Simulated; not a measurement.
# AlHOS with the probe K+: a probe moved round a molecule

Aim: map the energy of AlHOS (SMILES [O]1[AlH][S]1) with the probe K+ over two coordinates, and find its wells, ridges and stiffness.

Program: an electronic-structure code. Level of theory: RKS B3LYP-D4/def2-TZVP. These are calculated values, not measurements.

## Step 1: Starting geometry

SMILES `[O]1[AlH][S]1`, 4 atoms, charge 0, spin multiplicity 1.

Atoms are counted from 1 here; the program's logs count them from 0.

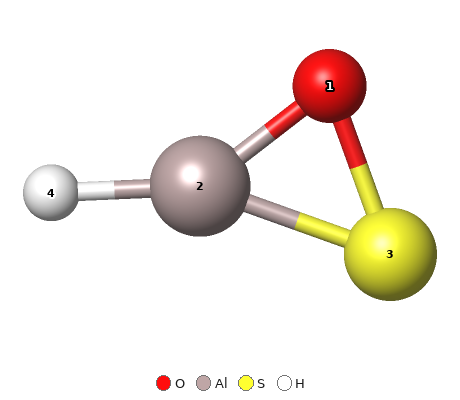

The starting geometry (oxygen red, aluminium light grey, sulfur yellow, hydrogen white); atoms are numbered from 1 in the order of the file.

Geometry (Å):

```xyz
4
AlHOS
O     0.9990   -0.8045    0.4417
Al   -0.0687    0.3928   -0.2268
S    -0.7873   -1.3416    0.8019
H    -0.1430    1.7533   -1.0167
```

## Step 2: Geometry optimisation

Input file input.yaml:

```yaml
crystal:
  periodic: [false, false, false]
  atoms:
    - { symbol: O, position_ang: [0.999046, -0.804548, 0.441655] }
    - { symbol: Al, position_ang: [-0.068729, 0.392799, -0.226816] }
    - { symbol: S, position_ang: [-0.78734, -1.341573, 0.801868] }
    - { symbol: H, position_ang: [-0.142977, 1.753322, -1.016707] }
basis:
  gaussian: { orbitals: def2-TZVP }
hamiltonian:
  xc: { name: B3LYP }
  dispersion: d4
output:
  forces: true
relax:
  f_tol: 0.003
  max_steps: 120
```

Run with:

```
> dft run input.yaml --threads 1 --pin off --max-ram 2560MiB --backend cpu --events-out ev --progress --plain --runs-dir out
```

Log, cut to the lines that bear on the results:

```text
Warning: RAYON_NUM_THREADS=1 ignored (pool sized by the plan → 1); use --threads N
[...]
Functional definition: B3LYP
[...]
725 factors; their error is unknown
[...]
mean field -19497.81813778 eV, -716.5316004678 hartree, gradient 5.3e-5 eV, S^2 0.000000; 0 other end points of the search recorded, 0 dependent functions left out
[...]
reference -19497.81835233 eV, -716.5316083522 hartree; 19, 19 occupied and 92, 92 virtual orbitals, 725 factors
relax step   1: F+E_penalty+E_count = -19497.94425854 eV  Δ(F+E_penalty+E_count) = +0.000e0 eV  max|allowed force component| = 9.092e-1 eV/Å  Δτ_max = 0.0000 Å  (28 SCF iters, accepted)
[...]
relax step   5: F+E_penalty+E_count = -19497.97704821 eV  Δ(F+E_penalty+E_count) = +1.276e-5 eV  max|allowed force component| = 2.138e-2 eV/Å  Δτ_max = 0.0073 Å  (32 SCF iters, rejected (line search))
[...]
relax step   6: F+E_penalty+E_count = -19497.97710579 eV  Δ(F+E_penalty+E_count) = -4.482e-5 eV  max|allowed force component| = 4.436e-4 eV/Å  Δτ_max = 0.0036 Å  (33 SCF iters, accepted)
725 factors; their error is unknown
[...]
mean field -19497.85046549 eV, -716.5327884890 hartree, gradient 2.0e-5 eV, S^2 0.000000; 1 other end points of the search recorded, 0 dependent functions left out
[...]
reference -19497.85067890 eV, -716.5327963317 hartree; 19, 19 occupied and 92, 92 virtual orbitals, 725 factors
Total energy: -19497.97731921 eV, -716.5374502771 hartree
Atom 0 at     0.966417    -0.790964     0.434614 Å, force     0.000040     0.000404    -0.000235 eV/Å
Atom 1 at    -0.082351     0.390279    -0.224967 Å, force     0.000145    -0.000444     0.000252 eV/Å
Atom 2 at    -0.757906    -1.333149     0.796175 Å, force    -0.000187     0.000226    -0.000126 eV/Å
Atom 3 at    -0.126160     1.733835    -1.005823 Å, force     0.000002    -0.000185     0.000109 eV/Å
Dipole moment:    -0.218131     0.634464    -0.363475 e Å
```

Wall time 21 s (1 thread of Arm Neoverse V1, shared host); peak memory 0.18 GiB.

Relaxation path:

| step | energy from step 1 (eV) | largest force component (eV/Å) |
| --- | --- | --- |
| 1 | 0.0000 | 0.9092 |
| 2 | -0.0216 | 0.6000 |
| 3 | -0.0327 | 0.0360 |
| 4 | -0.0328 | 0.0159 |
| 5 | -0.0328 | 0.0214 |
| 6 | -0.0328 | 0.0004 |

Bond lengths before and after, largest changes first:

| bond | before (Å) | after (Å) | change (Å) |
| --- | --- | --- | --- |
| O1–S3 | 1.900 | 1.843 | -0.056 |
| Al2–S3 | 2.141 | 2.114 | -0.027 |
| O1–Al2 | 1.738 | 1.712 | -0.026 |
| Al2–H4 | 1.575 | 1.555 | -0.020 |

## Step 3: The part K+ alone

Input file input.yaml:

```yaml
crystal:
  periodic: [false, false, false]
  atoms:
    - { symbol: K, position_ang: [0.0, 0.0, 0.0] }
total_charge: 1
basis:
  gaussian: { orbitals: def2-TZVP }
hamiltonian:
  xc: { name: B3LYP }
```

Run with:

```
> dft run input.yaml --threads 1 --pin off --max-ram 2560MiB --backend cpu --events-out ev --progress --plain --runs-dir out
```

Log:

```text
Warning: RAYON_NUM_THREADS=1 ignored (pool sized by the plan → 1); use --threads N
Engine: dft, aarch64-unknown-linux-gnu
[... 1 set-up line as earlier in the session ...]
  parameter a0 = 0.2
  parameter ax = 0.72
  parameter ac = 0.81
  exchange = (1 - a0 - ax)*slater_x + ax*b88_x + a0*exact_x
  correlation = (1 - ac)*vwn_rpa_c + ac*lyp_c
275 factors; their error is unknown
mean field evaluation 1: about -16320.2343 eV, gradient 1.0e0 eV
mean field evaluation 2: about -16320.2359 eV, gradient 5.9e-1 eV
mean field evaluation 4: about -16320.3070 eV, gradient 6.6e-2 eV
mean field evaluation 8: about -16320.3070 eV, gradient 7.1e-5 eV
mean field -16320.30702587 eV, -599.7602208992 hartree, gradient 7.1e-5 eV, S^2 0.000000; 0 other end points of the search recorded, 0 dependent functions left out
reference -16320.30717526 eV, -599.7602263895 hartree; 9, 9 occupied and 24, 24 virtual orbitals, 275 factors
Total energy: -16320.30717526 eV, -599.7602263895 hartree
```

Run time: 0.49 s. Hardware: 1 thread of Arm Neoverse V1, shared host; peak memory 0.077 GiB.

## Step 4: Setting up the map

The probe is moved over a plane parallel to the molecule's main plane, 2.30 Å above it (x and y are the axes of that plane, centred on the molecule).

First coordinate, x of the probe's K atom: 11 values from −3.45 Å. Second coordinate, y of the probe's K atom: 9 values from −2.76 Å.

Nothing else is relaxed (molecule and probe rigid). Energies count from molecule and probe far apart, each relaxed in its own basis (no counterpoise correction). Points are written as (first, second).

The probe K+ moves over a plane: parallel to the molecule's main plane, 2.30 Å above it. The molecule is turned into the frame of its main axes, as the inputs below show.

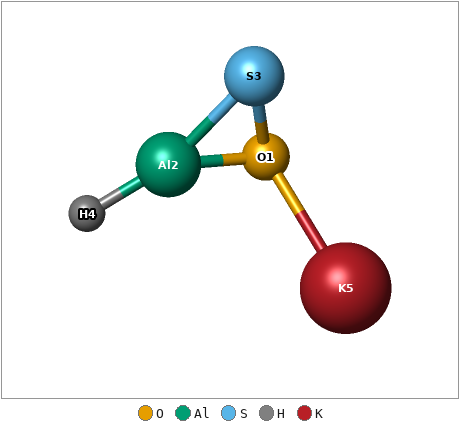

The geometry at (−0.69 Å, −2.07 Å).

Of the runs on the grid, 3 are shown in the steps below; the others differ only in the two coordinates.

## Step 5: Point (−0.69 Å, −2.07 Å)

Input file input.yaml:

```yaml
crystal:
  periodic: [false, false, false]
  atoms:
    - { symbol: O, position_ang: [-0.183775, -0.935906, 0.0] }
    - { symbol: Al, position_ang: [-0.957984, 0.590821, 0.0] }
    - { symbol: S, position_ang: [1.141759, 0.345085, 0.0] }
    - { symbol: H, position_ang: [-2.343994, 1.294934, 2.0e-06] }
    - { symbol: K, position_ang: [-0.69, -2.07, 2.3] }
total_charge: 1
basis:
  gaussian: { orbitals: def2-TZVP }
hamiltonian:
  xc: { name: B3LYP }
  dispersion: d4
output:
  forces: true
```

Run with:

```
> dft run input.yaml --threads 1 --pin off --max-ram 2560MiB --backend cpu --events-out ev --progress --plain --runs-dir out
```

Log, cut to the lines that bear on the results:

```text
Warning: RAYON_NUM_THREADS=1 ignored (pool sized by the plan → 1); use --threads N
[...]
[... 1 set-up line as earlier in the session ...]
[...]
1050 factors; their error is unknown
[...]
mean field -35818.73138444 eV, -1316.3140995700 hartree, gradient 7.2e-5 eV, S^2 0.000000; 0 other end points of the search recorded, 0 dependent functions left out
[...]
reference -35818.73167558 eV, -1316.3141102692 hartree; 28, 28 occupied and 116, 116 virtual orbitals, 1050 factors
Total energy: -35818.91871249 eV, -1316.3209837490 hartree
Atom 0 at    -0.183775    -0.935906     0.000000 Å, force    -0.285088    -0.593600     0.417655 eV/Å
Atom 1 at    -0.957984     0.590821     0.000000 Å, force    -0.135072     1.000981    -0.780988 eV/Å
Atom 2 at     1.141759     0.345085     0.000000 Å, force     0.163083     0.058905     0.182051 eV/Å
Atom 3 at    -2.343994     1.294934     0.000002 Å, force     0.013389    -0.131219     0.117116 eV/Å
Atom 4 at    -0.690000    -2.070000     2.300000 Å, force     0.243688    -0.335068     0.064165 eV/Å
Dipole moment:    -0.944912    -0.639374     1.214566 e Å
```

Wall time 7.6 s (1 thread of Arm Neoverse V1, shared host); peak memory 0.31 GiB.

On the map this point reads −61 kJ/mol.

## Step 6: Point (−3.45 Å, −2.76 Å)

Changes to input.yaml since step 5:

```diff
@@ -7,3 +7,3 @@
     - { symbol: H, position_ang: [-2.343994, 1.294934, 2.0e-06] }
-    - { symbol: K, position_ang: [-0.69, -2.07, 2.3] }
+    - { symbol: K, position_ang: [-3.45, -2.76, 2.3] }
 total_charge: 1
```

Run with:

```
> dft run input.yaml --threads 1 --pin off --max-ram 2560MiB --backend cpu --events-out ev --progress --plain --runs-dir out
```

Log, cut to the lines that bear on the results:

```text
Warning: RAYON_NUM_THREADS=1 ignored (pool sized by the plan → 1); use --threads N
[...]
[... 1 set-up line as earlier in the session ...]
[...]
1050 factors; their error is unknown
[...]
mean field -35818.18547648 eV, -1316.2940378225 hartree, gradient 1.0e-5 eV, S^2 0.000000; 0 other end points of the search recorded, 0 dependent functions left out
[...]
reference -35818.18578162 eV, -1316.2940490362 hartree; 28, 28 occupied and 116, 116 virtual orbitals, 1050 factors
Total energy: -35818.42196471 eV, -1316.3027286046 hartree
Atom 0 at    -0.183775    -0.935906     0.000000 Å, force    -0.429498    -0.355891     0.220559 eV/Å
Atom 1 at    -0.957984     0.590821     0.000000 Å, force     0.418855     0.459150    -0.317528 eV/Å
Atom 2 at     1.141759     0.345085     0.000000 Å, force    -0.049166     0.049210     0.072341 eV/Å
Atom 3 at    -2.343994     1.294934     0.000002 Å, force    -0.101242    -0.136420     0.098676 eV/Å
Atom 4 at    -3.450000    -2.760000     2.300000 Å, force     0.161051    -0.016050    -0.074047 eV/Å
Dipole moment:    -2.704818    -1.303726     1.432240 e Å
```

It took 7.6 s on 1 thread of Arm Neoverse V1, shared host; peak memory 0.3 GiB.

Energy on the map's scale: −13 kJ/mol.

## Step 7: Point (0.69 Å, −2.07 Å)

Changes to input.yaml since step 6:

```diff
@@ -7,3 +7,3 @@
     - { symbol: H, position_ang: [-2.343994, 1.294934, 2.0e-06] }
-    - { symbol: K, position_ang: [-3.45, -2.76, 2.3] }
+    - { symbol: K, position_ang: [0.69, -2.07, 2.3] }
 total_charge: 1
```

Run with:

```
> dft run input.yaml --threads 1 --pin off --max-ram 2560MiB --backend cpu --events-out ev --progress --plain --runs-dir out
```

Log, cut to the lines that bear on the results:

```text
Warning: RAYON_NUM_THREADS=1 ignored (pool sized by the plan → 1); use --threads N
[...]
[... 1 set-up line as earlier in the session ...]
[...]
1050 factors; their error is unknown
[...]
mean field -35819.02915631 eV, -1316.3250424844 hartree, gradient 7.4e-5 eV, S^2 0.000000; 0 other end points of the search recorded, 0 dependent functions left out
[...]
reference -35819.02944127 eV, -1316.3250529563 hartree; 28, 28 occupied and 116, 116 virtual orbitals, 1050 factors
Total energy: -35819.21695234 eV, -1316.3319438612 hartree
Atom 0 at    -0.183775    -0.935906     0.000000 Å, force     0.059881    -0.537050     0.390541 eV/Å
Atom 1 at    -0.957984     0.590821     0.000000 Å, force    -0.601276     0.643029    -0.394094 eV/Å
Atom 2 at     1.141759     0.345085     0.000000 Å, force     0.356023    -0.001722     0.149373 eV/Å
Atom 3 at    -2.343994     1.294934     0.000002 Å, force     0.089193    -0.072248     0.050918 eV/Å
Atom 4 at     0.690000    -2.070000     2.300000 Å, force     0.096178    -0.032010    -0.196737 eV/Å
Dipole moment:    -0.278696    -0.620853     1.195130 e Å
```

Wall time 7.3 s (1 thread of Arm Neoverse V1, shared host); peak memory 0.31 GiB.

On the map this point reads −90 kJ/mol.

## Step 8: All points together

86 points were computed, and 13 have no value (skipped by design, atoms too close, or no result). Energies in kJ/mol, from molecule and probe far apart, each relaxed in its own basis (no counterpoise correction):

| y of the probe's K atom (Å) ↓, x of the probe's K atom (Å) → | −3.45 | −2.76 | −2.07 | −1.38 | −0.69 | 0.00 | 0.69 | 1.38 | 2.07 | 2.76 | 3.45 |
| --- | --- | --- | --- | --- | --- | --- | --- | --- | --- | --- | --- |
| 2.76 | 16 | 27 | 36 | 39 | 31 | 13 | −8 | −24 | −34 | −41 | −39 |
| 2.07 | 26 | 45 | 69 | 80 | 70 | 43 | 13 | −15 | −38 | −47 | −49 |
| 1.38 | 33 | 67 | 112 | – | – | 101 | 79 | 41 | −16 | −51 | −55 |
| 0.69 | 35 | 72 | – | – | – | – | – | – | 19 | −49 | −62 |
| 0.00 | 29 | 53 | 89 | – | – | – | – | – | 7 | −57 | −67 |
| −0.69 | 18 | 26 | 38 | 49 | 47 | 25 | 1 | −17 | −49 | −72 | −70 |
| −1.38 | 0 | 4 | −3 | −11 | −19 | −41 | −69 | −81 | −81 | −77 | −72 |
| −2.07 | −10 | −18 | −25 | −44 | −61 | −78 | −90 | −89 | −81 | −77 | −66 |
| −2.76 | −13 | −26 | −43 | −53 | −68 | −79 | −82 | −83 | −80 | −68 | −54 |

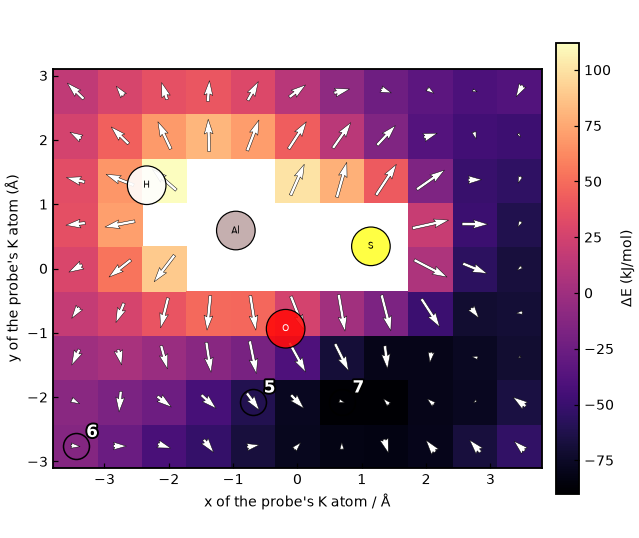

The map; numbers mark the steps of this session that print a point's run. Drawn: one coloured cell a grid point, arrows along the force (downhill), longer where it is stronger, labelled circles for the molecule's atoms, projected on the plane, blanks where no value was computed.

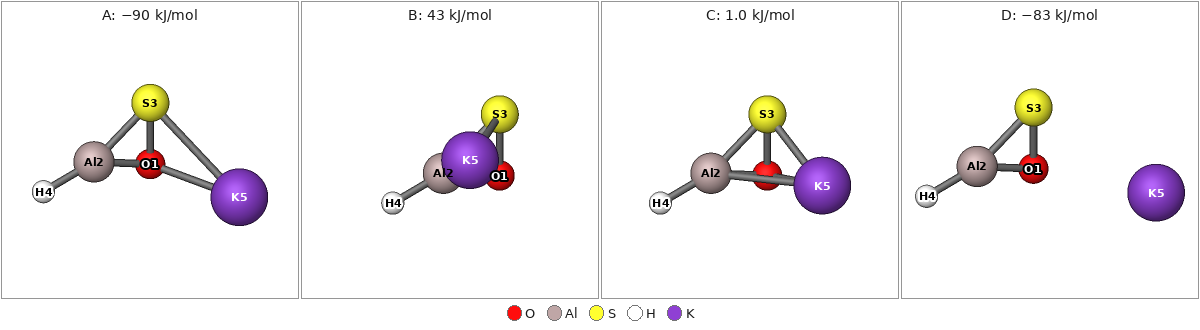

Structures on the grid, at one scale: A at (0.69 Å, −2.07 Å); B at (0.00 Å, 2.07 Å); C at (0.69 Å, −0.69 Å); D at (1.38 Å, −2.76 Å).

The largest force on an atom (eV/Å) at each point:

```csv
"y of the probe's K atom (Å) ↓, x of the probe's K atom (Å) →",−3.45,−2.76,−2.07,−1.38,−0.69,0.00,0.69,1.38,2.07,2.76,3.45
2.76,1.25,1.19,1.38,1.55,1.57,1.42,1.21,1.05,0.97,0.78,0.65
2.07,1.24,1.60,2.14,2.65,2.73,2.30,1.70,1.28,1.08,0.92,0.75
1.38,1.46,2.10,3.09,–,–,3.34,3.72,3.39,1.74,1.01,0.83
0.69,1.60,2.40,–,–,–,–,–,–,3.46,1.04,0.86
0.00,1.56,2.28,3.33,–,–,–,–,–,3.37,1.01,0.85
−0.69,1.45,1.87,2.54,3.06,3.02,3.30,3.24,2.86,1.54,0.93,0.79
−1.38,1.46,1.45,1.76,2.00,1.94,1.73,1.27,1.05,0.92,0.81,0.69
−2.07,0.90,1.44,1.24,1.32,1.28,1.12,0.96,0.85,0.76,0.65,0.57
−2.76,0.70,0.80,0.97,1.13,1.00,0.95,0.80,0.68,0.57,0.52,0.47
```

## Step 9: Results

| quantity | value |
| --- | --- |
| lowest point | (0.69 Å, −2.07 Å) [nearest 1 O at 2.71 Å], −90 kJ/mol |
| highest computed point (blank points may lie higher) | (−2.07 Å, 1.38 Å), 202 kJ/mol above the lowest |
| largest force on an atom (eV/Å) | 0.47 at (3.45 Å, −2.76 Å) to 3.72 at (0.69 Å, 1.38 Å); 0.96 at the lowest point |
| time for the whole task | 11 min on 1 thread, shared host |

**Reading.** The lowest computed point is at (0.69 Å, −2.07 Å) [nearest 1 O at 2.71 Å], −90 kJ/mol from molecule and probe far apart, each relaxed in its own basis (no counterpoise correction). The grid is coarse, so the true minimum lies between grid points and may sit elsewhere than the lowest one. The highest computed point, (−2.07 Å, 1.38 Å) [nearest 1 H at 2.32 Å], lies 202 kJ/mol above the lowest. Between some neighbouring points the energy changes steeply; a change of electronic state there was not ruled out. Without a counterpoise correction the wells come out somewhat too deep.
